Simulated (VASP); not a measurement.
# Nb(110)-c(2x2)-Br, hollow site: relaxation and electronic structure, part 2 of 3

Aim: model Nb(110)-c(2x2)-Br, hollow site by a slab and find how far its highest filled level lies below the vacuum.

VASP 6.6.1; PBE with D3(BJ), spin-polarised, with small moments to start from; plane waves and PAW (Nb_pv, Br).

So far: The structure; Surface relaxation.

## Step 2: Surface relaxation (continued)

Relaxation path:

| step | energy less that of the first step (eV) | largest force (eV/Å) |
| --- | --- | --- |
| 1 | 0.0000 | 1.6981 |
| 2 | -0.1623 | 1.3940 |
| 3 | -0.3428 | 0.4343 |
| 4 | -0.3719 | 0.3697 |
| 5 | -0.3922 | 0.4762 |
| 6 | -0.3932 | 0.5094 |
| 7 | -0.4185 | 0.2009 |
| 8 | -0.4248 | 0.2489 |
| 9 | -0.4348 | 0.1136 |
| 10 | -0.4354 | 0.1063 |
| 11 | -0.4382 | 0.0622 |
| 12 | -0.4382 | 0.0655 |
| 13 | -0.4387 | 0.0529 |
| 14 | -0.4388 | 0.0732 |
| 15 | -0.4392 | 0.0613 |
| 16 | -0.4400 | 0.0397 |
| 17 | -0.4404 | 0.0648 |
| 18 | -0.4405 | 0.0499 |
| 19 | -0.4409 | 0.0392 |
| 20 | -0.4411 | 0.0322 |
| 21 | -0.4412 | 0.0154 |

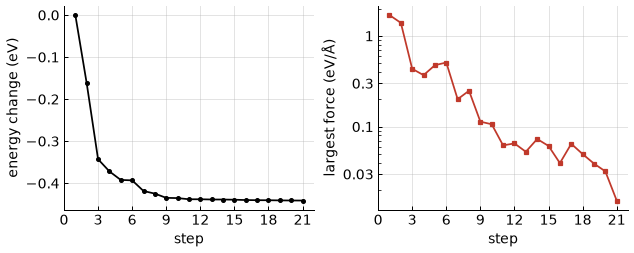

Energy and largest force along the relaxation.

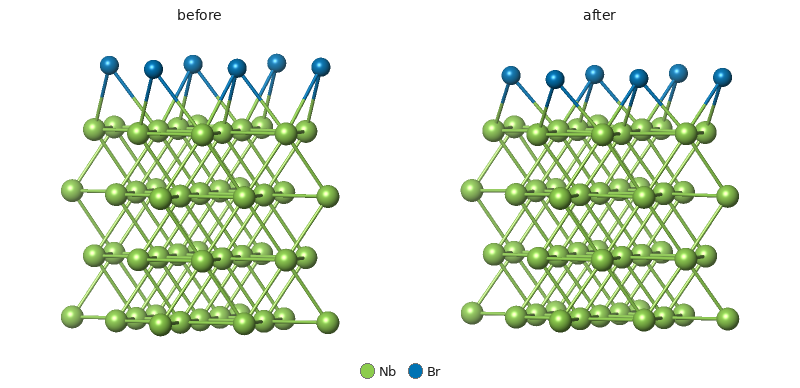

The structure before and after the relaxation, drawn at the same scale.

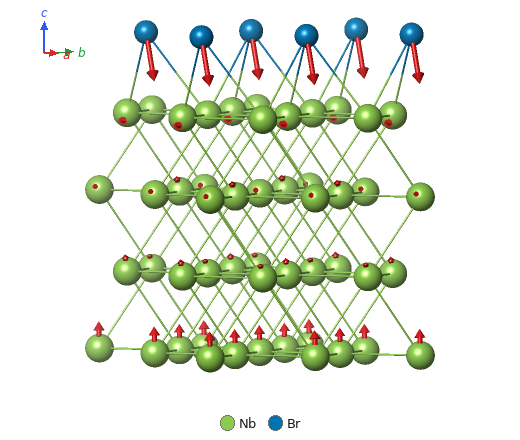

Displacements in the relaxation, exaggerated; the longest in the cell stands for 0.41 Å. 2×2×1 cells are drawn. Some periodic images of atoms are drawn too.

The atoms that moved most (Å):

| atom | dx | dy | dz | length |
| --- | --- | --- | --- | --- |
| Br9 | 0.176 | 0.000 | -0.370 | 0.410 |
| Nb1 | -0.013 | 0.000 | 0.138 | 0.138 |
| Nb2 | -0.008 | 0.000 | 0.131 | 0.131 |
| Nb8 | -0.068 | 0.000 | -0.045 | 0.082 |
| Nb4 | -0.020 | 0.000 | 0.054 | 0.057 |
| Nb6 | -0.032 | 0.000 | 0.047 | 0.057 |
| Nb3 | -0.019 | 0.000 | 0.035 | 0.040 |
| Nb5 | -0.028 | 0.000 | 0.006 | 0.029 |

Final coordinates:

```xyz
9
Lattice="4.6669 0.0000 0.0000 0.0000 3.3000 0.0000 0.0000 0.0000 26.4233" Properties=species:S:1:pos:R:3
Nb   -0.0127    0.0000    8.6378
Nb    2.3254    1.6500    8.6310
Nb   -0.0194    1.6500   10.8686
Nb    2.3131    0.0000   10.8872
Nb   -0.0280    0.0000   13.1728
Nb    2.3015    1.6500   13.2138
Nb    0.0121    1.6500   15.5053
Nb    2.2653    0.0000   15.4553
Br    4.0966    0.0000   17.5530
```

Numbers from this step:

```
electronic cycles       : 282
electrons               : 95
free energy (TOTEN)     : -85.9056 eV
energy at zero smearing : -85.7454 eV
Fermi energy            : -0.3125 eV
metallic                : yes
dipole moment           : 0, 0, -0.05168 e·Å
```

The spin moment in the PAW sphere vanishes on all atoms.

The run ended after 21 ionic steps, 0.441 eV below its first step, once the forces on the free atoms met EDIFFG = -0.03.

VASP counts the dipole in electrons times Å, so a positive number points the physical dipole along −c.

## Step 3: Potential and states of the slab

A static run writes the electrostatic potential without exchange and correlation (LVHAR), which is flat in the vacuum and gives the level to count from. The dipole correction cancels the field that unlike faces would set up across the vacuum.

The input, INCAR:

```
SYSTEM = Nb8Br
PREC = Normal
ENCUT = 300
EDIFF = 1E-06
NELM = 120
ISMEAR = -1
SIGMA = 0.1
LREAL = .FALSE.
ALGO = Fast
GGA = PE
IVDW = 12
NBANDS = 80
ISPIN = 2
MAGMOM = 0.6 0.6 0.6 0.6 0.6 0.6 0.6 0.6 0.6
LASPH = .TRUE.
LMAXMIX = 4
LORBIT = 11
LWAVE = .TRUE.
LCHARG = .TRUE.
IDIPOL = 3
LDIPOL = .TRUE.
DIPOL = 0.5 0.5 0.479
LVHAR = .TRUE.
LVACPOTAV = .TRUE.
LELF = .TRUE.
NEDOS = 1500
```

The input, POSCAR:

```
Nb8Br
1.0
    4.6669047558      0.0000000000      0.0000000000
    0.0000000000      3.3000000000      0.0000000000
    0.0000000000      0.0000000000     26.4232595255
Nb Br
8 1
Direct
    0.9972763064      0.0000000000      0.3269001500
    0.4982835647      0.5000000000      0.3266432935
    0.9958341244      0.5000000000      0.4113264956
    0.4956387347      0.0000000000      0.4120296722
    0.9940057694      0.0000000000      0.4985306901
    0.4931583655      0.5000000000      0.5000835134
    0.0026019238      0.5000000000      0.5868059192
    0.4853969113      0.0000000000      0.5849110434
    0.8778042997      0.0000000000      0.6642996733
```

The input, KPOINTS:

```
Automatic mesh
0
Gamma
6 8 1
0 0 0
```

PAW data sets: Nb_pv and Br (PBE family, release 64).

Launch:

```sh
> mpirun -np 4 vasp_std
```

Output:

```text
[banner, memory and clock lines left out]
running    4 mpi-ranks, on    1 nodes
 distrk:  each k-point on    4 cores,    1 groups
 distr:  one band on    1 cores,    4 groups

 POSCAR found type information on POSCAR NbBr
 POSCAR found :  2 types and       9 ions
 LDA part: xc-table for (Slater+PW92), standard interpolation
 POSCAR, INCAR and KPOINTS ok, starting setup
 FFT: planning ... GRIDC
 FFT: planning ... GRID_SOFT
 FFT: planning ... GRID
 WAVECAR not read
 entering main loop
       N       E                     dE             d eps       ncg     rms          rms(c)
DAV:   1     0.860205334763E+03    0.86021E+03   -0.37452E+04  7576   0.731E+02
DAV:   2    -0.300893599620E+02   -0.89029E+03   -0.84257E+03  6848   0.424E+02
DAV:   3    -0.859809960643E+02   -0.55892E+02   -0.51447E+02  9360   0.923E+01
DAV:   4    -0.886405213815E+02   -0.26595E+01   -0.26058E+01  8992   0.234E+01
DAV:   5    -0.887094086769E+02   -0.68887E-01   -0.68841E-01  9288   0.420E+00    0.511E+01
RMM:   6    -0.987171634425E+02   -0.10008E+02   -0.20807E+01  9762   0.133E+01    0.250E+01
RMM:   7    -0.178612571499E+03   -0.79895E+02   -0.24780E+01 10086   0.171E+01    0.327E+01
RMM:   8    -0.171976927721E+03    0.66356E+01   -0.36075E+01 10262   0.213E+01    0.416E+01
RMM:   9    -0.100208809314E+03    0.71768E+02   -0.11899E+01  9735   0.108E+01    0.218E+01
RMM:  10    -0.877385230056E+02    0.12470E+02   -0.20159E+00  9617   0.480E+00    0.166E+01
RMM:  11    -0.816124522225E+02    0.61261E+01   -0.14007E+00  9711   0.350E+00    0.998E+00
RMM:  12    -0.806392080199E+02    0.97324E+00   -0.44823E-01  9548   0.200E+00    0.725E+00
RMM:  13    -0.804508247547E+02    0.18838E+00   -0.21500E-01  9784   0.137E+00    0.576E+00
RMM:  14    -0.801522562038E+02    0.29857E+00   -0.32249E-01  9845   0.158E+00    0.319E+00
RMM:  15    -0.800922904649E+02    0.59966E-01   -0.23852E-01  9824   0.139E+00    0.167E+00
RMM:  16    -0.801413094543E+02   -0.49019E-01   -0.13079E-01  9801   0.921E-01    0.166E+00
RMM:  17    -0.801558864704E+02   -0.14577E-01   -0.63621E-02  9699   0.633E-01    0.160E+00
RMM:  18    -0.802266179826E+02   -0.70732E-01   -0.56598E-02  9755   0.592E-01    0.154E+00
RMM:  19    -0.803310464728E+02   -0.10443E+00   -0.29412E-02  9725   0.440E-01    0.106E+00
RMM:  20    -0.804676968424E+02   -0.13665E+00   -0.31258E-02  9924   0.377E-01    0.965E-01
RMM:  21    -0.806121665513E+02   -0.14447E+00   -0.44803E-02 10168   0.423E-01    0.806E-01
RMM:  22    -0.807149622885E+02   -0.10280E+00   -0.58527E-02 10220   0.416E-01    0.369E-01
RMM:  23    -0.807419590443E+02   -0.26997E-01   -0.13886E-02  9889   0.219E-01    0.230E-01
RMM:  24    -0.807673597808E+02   -0.25401E-01   -0.42123E-03  9664   0.134E-01    0.215E-01
RMM:  25    -0.808105522168E+02   -0.43192E-01   -0.83084E-03  9898   0.155E-01    0.173E-01
RMM:  26    -0.808411232758E+02   -0.30571E-01   -0.47443E-03  9821   0.107E-01    0.156E-01
RMM:  27    -0.808741356313E+02   -0.33012E-01   -0.35173E-03  9773   0.829E-02    0.116E-01
RMM:  28    -0.809204057036E+02   -0.46270E-01   -0.51753E-03 10031   0.990E-02    0.963E-02
RMM:  29    -0.809664075137E+02   -0.46002E-01   -0.35798E-03 10016   0.691E-02    0.873E-02
RMM:  30    -0.810015737685E+02   -0.35166E-01   -0.16837E-03  9812   0.505E-02    0.496E-02
[...]
RMM:  37    -0.810236455055E+02   -0.19197E-03   -0.29198E-06  7232   0.545E-03    0.403E-03
RMM:  38    -0.810238262857E+02   -0.18078E-03   -0.21763E-06  7050   0.526E-03    0.311E-03
RMM:  39    -0.810239751302E+02   -0.14884E-03   -0.16425E-06  6903   0.513E-03    0.271E-03
RMM:  40    -0.810240844887E+02   -0.10936E-03   -0.11179E-06  6691   0.417E-03    0.268E-03
RMM:  41    -0.810241504927E+02   -0.66004E-04   -0.61666E-07  6463   0.326E-03    0.201E-03
RMM:  42    -0.810242177231E+02   -0.67230E-04   -0.84038E-07  6500   0.293E-03    0.166E-03
RMM:  43    -0.810242563109E+02   -0.38588E-04   -0.50930E-07  6292   0.298E-03    0.144E-03
RMM:  44    -0.810242766899E+02   -0.20379E-04   -0.44467E-07  6064   0.239E-03    0.799E-04
RMM:  45    -0.810242898787E+02   -0.13189E-04   -0.37633E-07  5969   0.233E-03    0.575E-04
RMM:  46    -0.810242937864E+02   -0.39077E-05   -0.21713E-07  5611   0.195E-03    0.557E-04
RMM:  47    -0.810242962636E+02   -0.24772E-05   -0.16232E-07  5141   0.152E-03    0.267E-04
RMM:  48    -0.810242972254E+02   -0.96180E-06   -0.10472E-07  4818   0.135E-03
|                                                                             |
|           W    W    AA    RRRRR   N    N  II  N    N   GGGG   !!!           |
|           W    W   A  A   R    R  NN   N  II  NN   N  G    G  !!!           |
|           W    W  A    A  R    R  N N  N  II  N N  N  G       !!!           |
|           W WW W  AAAAAA  RRRRR   N  N N  II  N  N N  G  GGG   !            |
|           WW  WW  A    A  R   R   N   NN  II  N   NN  G    G                |
|           W    W  A    A  R    R  N    N  II  N    N   GGGG   !!!           |
|                                                                             |
|     Did not find any points to average over, which means that no vacuum     |
|     field-free region was found. Please increase the size of  your cell     |
|     in the dimension of the dipole correction to obtain accurate            |
|     workfunction values.                                                    |
|                                                                             |

   1 F= -.85905755E+02 E0= -.85745565E+02  d E =-.320379E+00  mag=    -0.0000
 writing wavefunctions
```

Elapsed: 2.9 min, on 4 MPI ranks of Intel Xeon 6975P-C (Granite Rapids), shared host; peak memory 0.93 GiB.

OUTCAR, selected parts (step 3):

```text
The static configuration has the point symmetry C_1h.

 Found     20 irreducible k-points:

   k-points           NKPTS =     20   k-points in BZ     NKDIM =     20   number of bands    NBANDS=     80

   NELECT =      95.0000    total number of electrons

 dipolmoment           0.000000      0.000000     -0.051544 electrons x Angstroem

 E-fermi :  -0.3131

 spin component 1
 k-point     1 :       0.0000    0.0000    0.0000
  band No.  band energies     occupation
    ...
     41      -1.6127      1.00000
     42      -0.9540      0.99836
     43      -0.9156      0.99759
     44      -0.6758      0.97408
     45      -0.3583      0.61111
     46      -0.2237      0.29037
     47      -0.1939      0.23293
     48      -0.0392      0.06072
     49       0.2126      0.00519
     50       0.6680      0.00005
    ...

 k-point     2 :       0.1667    0.0000    0.0000
  band No.  band energies     occupation
    ...
     40      -1.6003      1.00000
     41      -1.3769      0.99998
     42      -0.9980      0.99894
     43      -0.6671      0.97179
     44      -0.6508      0.96697
     45      -0.3011      0.47010
     46      -0.2725      0.39975
     47      -0.0980      0.10420
     48       0.0578      0.02391
     49       0.0998      0.01585
    ...

 k-point     3 :       0.3333    0.0000    0.0000
  band No.  band energies     occupation
    ...
     41      -1.0709      0.99949
     42      -0.9019      0.99723
     43      -0.6872      0.97682
     44      -0.6266      0.95831
     45      -0.4558      0.80640
     46      -0.2655      0.38309
     47      -0.1660      0.18678
     48      -0.1155      0.12174
     49       0.1697      0.00794
     50       0.2856      0.00250
    ...

 k-point     4 :       0.5000    0.0000    0.0000
  band No.  band energies     occupation
    ...
     40      -1.4551      0.99999
     41      -1.0058      0.99902
     42      -0.9545      0.99836
     43      -0.8769      0.99645
     44      -0.8116      0.99321
     45      -0.1513      0.16548
     46      -0.1214      0.12822
     47      -0.0223      0.05177
     48       0.0692      0.02140
     49       0.1370      0.01098
    ...

 Edisp (eV)   -4.88146

  Total      -6.69340    -2.69361    -0.54835     0.00000     0.00000     0.16204
  in kB     -26.35287   -10.60515    -2.15893     0.00000     0.00000     0.63798
  external pressure =      -13.04 kB  Pullay stress =        0.00 kB

 POSITION                                       TOTAL-FORCE (eV/Angst)
 -----------------------------------------------------------------------------------
      4.65419      0.00000      8.63777        -0.011576      0.000000     -0.011931
      2.32544      1.65000      8.63098        -0.005026      0.000000     -0.005210
      4.64746      1.65000     10.86859        -0.004011      0.000000     -0.005083
      2.31310      0.00000     10.88717        -0.005186      0.000000     -0.004587
      4.63893      0.00000     13.17281         0.002073      0.000000      0.000956
      2.30152      1.65000     13.21384         0.003788      0.000000      0.001790
      0.01214      1.65000     15.50533         0.011385      0.000000      0.003364
      2.26530      0.00000     15.45526         0.005134      0.000000      0.012990
      4.09663      0.00000     17.55296         0.003418      0.000000      0.007712
 -----------------------------------------------------------------------------------
    total drift:                                0.003698     -0.000000     -0.005030

  FREE ENERGIE OF THE ION-ELECTRON SYSTEM (eV)
  ---------------------------------------------------
  free  energy   TOTEN  =       -85.9057546508 eV

  energy  without entropy=      -85.5853760459  energy(sigma->0) =      -85.74556535

 vacuum level on the upper side and lower side of the slab         3.611         4.216

 total charge
# of ion       s       p       d       tot
------------------------------------------
    1        0.419   6.197   3.118   9.734
    2        0.419   6.196   3.107   9.722
    3        0.437   6.324   3.152   9.913
    4        0.434   6.328   3.125   9.887
    5        0.427   6.331   3.099   9.858
    6        0.427   6.324   3.140   9.891
    7        0.383   6.277   3.136   9.796
    8        0.401   6.234   3.135   9.770
    9        1.615   3.225   0.039   4.878
--------------------------------------------------
tot          4.963  53.434  25.052  83.449

 magnetization (x)
# of ion       s       p       d       tot
------------------------------------------
    1       -0.000  -0.000  -0.000  -0.000
    2       -0.000  -0.000  -0.000  -0.000
    3        0.000   0.000   0.000   0.000
    4        0.000   0.000   0.000   0.000
    5        0.000   0.000   0.000   0.000
    6        0.000   0.000   0.000   0.000
    7       -0.000  -0.000  -0.000  -0.000
    8       -0.000  -0.000  -0.000  -0.000
    9        0.000  -0.000   0.000   0.000
--------------------------------------------------
tot         -0.000   0.000  -0.000  -0.000

[... 6 parts as in an earlier step ...]

[... 9 further parts left out ...]
```

With spin, VASP writes an ELF for each channel.

Numbers from this step:

- electronic cycles: 48
- free energy (TOTEN): -85.9058 eV
- energy at zero smearing: -85.7456 eV
- Fermi energy: -0.3131 eV
- DOS at the Fermi level: 9.767 states/eV/cell
- dipole moment: 0, 0, -0.05154 e·Å
- vacuum levels: 3.611, 4.216 eV
- work functions of the upper and lower face: 3.924, 4.529 eV

The density of states has structure finer than the step of the table below, so its rows give means over 1 eV, whole bins alone (the curve runs from -12.0 to 7.87 eV). Peaks (eV: height): total -2.6: 11.4, -1.5: 13.9, -0.4: 13.5, 3.1: 14.2; Nb s -5.0: 0.445, -3.3: 1.73, -0.3: 0.375; Nb p -2.6: 0.724, -0.3: 1.29, 4.7: 0.591, 6.5: 0.602; Nb d -2.6: 6.49, -1.5: 10.6, 3.2: 11.6; Br p -5.2: 2.02, -3.8: 0.492.

Means over bins of 0.091 eV. Table of density of states by energy, zero at the Fermi level; means over each step; values in states/eV/cell:

| energy (eV) | total | Nb s | Nb p | Nb d | Br p |
| --- | --- | --- | --- | --- | --- |
| -8 | 0 | 0 | 0 | 0 | 0 |
| -7 | 0.0330 | 0.00196 | 5.5e-4 | 0.00174 | 0.0149 |
| -6 | 1.83 | 0.168 | 0.0412 | 0.129 | 0.784 |
| -5 | 3.59 | 0.338 | 0.0870 | 0.340 | 1.50 |
| -4 | 2.50 | 0.623 | 0.127 | 0.587 | 0.381 |
| -3 | 9.18 | 1.34 | 0.517 | 4.71 | 0.288 |
| -2 | 9.80 | 0.493 | 0.612 | 6.54 | 0.131 |
| -1 | 12.0 | 0.188 | 0.804 | 8.65 | 0.0851 |
| 0 | 10.1 | 0.248 | 1.01 | 6.60 | 0.0842 |
| 1 | 6.63 | 0.137 | 0.665 | 4.19 | 0.0949 |
| 2 | 8.98 | 0.116 | 0.446 | 6.74 | 0.109 |
| 3 | 12.9 | 0.137 | 0.363 | 10.5 | 0.109 |
| 4 | 11.5 | 0.179 | 0.337 | 9.08 | 0.0782 |
| 5 | 8.07 | 0.205 | 0.448 | 4.48 | 0.0937 |
| 6 | 5.73 | 0.170 | 0.451 | 2.08 | 0.0613 |
| 7 | 4.49 | 0.134 | 0.480 | 1.42 | 0.0415 |

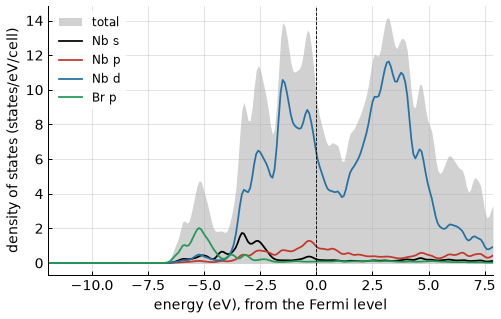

Density of states, plotted against energy.

The planar average of the electrostatic potential oscillates, so the rows of the table below give means over windows of 2.24 Å about each position, cut where the curve ends. Its maxima inside the range that stand out by 2 % of the span (Å: eV): 9.8: -1.92, 12.0: -1.32, 14.4: -1.57, 16.6: -1.69. Its minima: 8.6: -8.53, 10.9: -8.41, 13.2: -8.35, 15.6: -8.65, 17.5: -5.92.

Zero at the Fermi level. The planar average of the electrostatic potential by height; means over each step:

| height (Å) | planar average of the electrostatic potential (eV) |
| --- | --- |
| 1.12 | 4.53 |
| 3.36 | 4.53 |
| 5.60 | 4.37 |
| 7.84 | -3.02 |
| 10.08 | -5.33 |
| 12.32 | -4.98 |
| 14.56 | -5.17 |
| 16.80 | -4.80 |
| 19.04 | 2.44 |
| 21.28 | 3.92 |
| 23.52 | 3.92 |
| 25.76 | 4.10 |

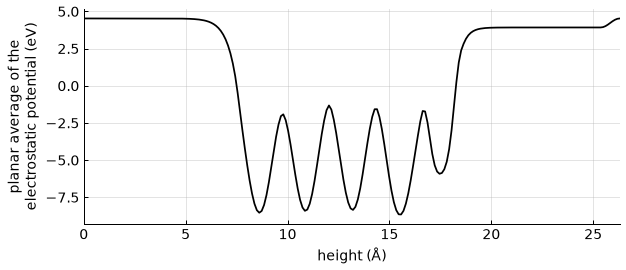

Planar average of the electrostatic potential against height.

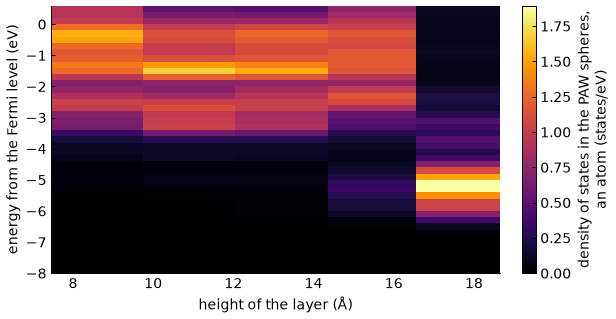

Density of states in the PAW spheres, an atom over height of the layer and energy from the Fermi level.

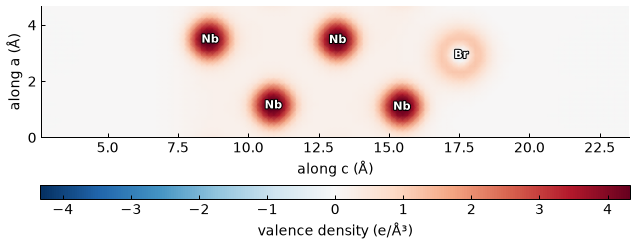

Valence density in the ca plane at fractional y = 0.000, with atoms of Nb and Br within 0.2 Å of it. It is the smooth field of the valence electrons, not physical close to the nuclei. The map starts off the cell's origin, so that atoms lie inside it. The far vacuum is left out of the map.

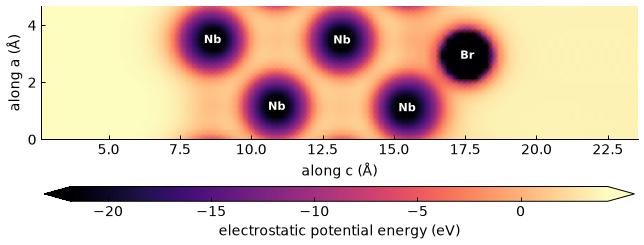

Electrostatic potential energy in the ca plane at fractional y = 0.000, with atoms of Nb and Br within 0.2 Å of it. With pseudopotentials it is smooth inside the atoms' cores, unlike the true potential. The map starts off the cell's origin, so that atoms lie inside it. The far vacuum is left out of the map.

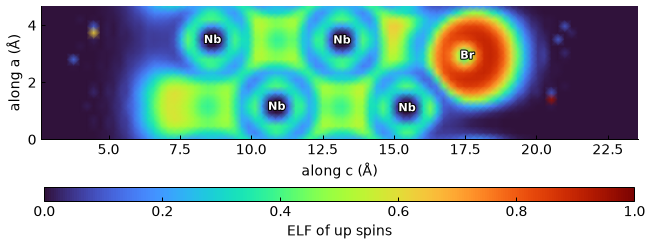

ELF of up spins in the ca plane at fractional y = 0.000, with atoms of Nb and Br within 0.2 Å of it. It is the smooth field of the valence electrons, not physical close to the nuclei. The map starts off the cell's origin, so that atoms lie inside it. The far vacuum is left out of the map.

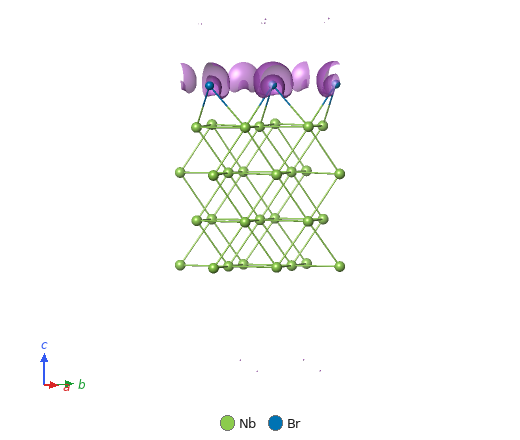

Surface of ELF of up spins = 0.85. 1×2×1 cells are drawn.

The map of layer states is cut here 0.5 eV above the Fermi level, so it leaves out the states above that.

The vacuum level lies 3.92 eV above the Fermi level at the upper face; the two faces differ by 0.60 eV, the step that the slab's dipole of -0.052 e·Å makes.

VASP counts the dipole in electrons times Å, so a positive number points the physical dipole along −c.

The program found no field-free point at its default tolerance, but its printed level agrees with the flat part of the planar average.

On this mesh the fine structure of the density of states is sampling noise, and high empty states may be cut by the number of bands.

(Part 2 of 3 ends here.)

[Lines on the potential files, build, host, timing and source positions are cut from VASP's logs without a mark.]

[Logs are printed without paths, hosts, clocks, repeated set-up lines and the standing remarks that a program may print on its own settings, such as how far it seeks lower states.]

[Hosts, paths, dates, database ids (printed as entryN), source tags and the programs' standing remarks are cut or masked in the printed files.]

[Runs that stopped without an error message from VASP are left out.]

[In band tables of VASP the shares of atoms and orbitals are scaled to a sum of 1 inside the atoms' spheres.]
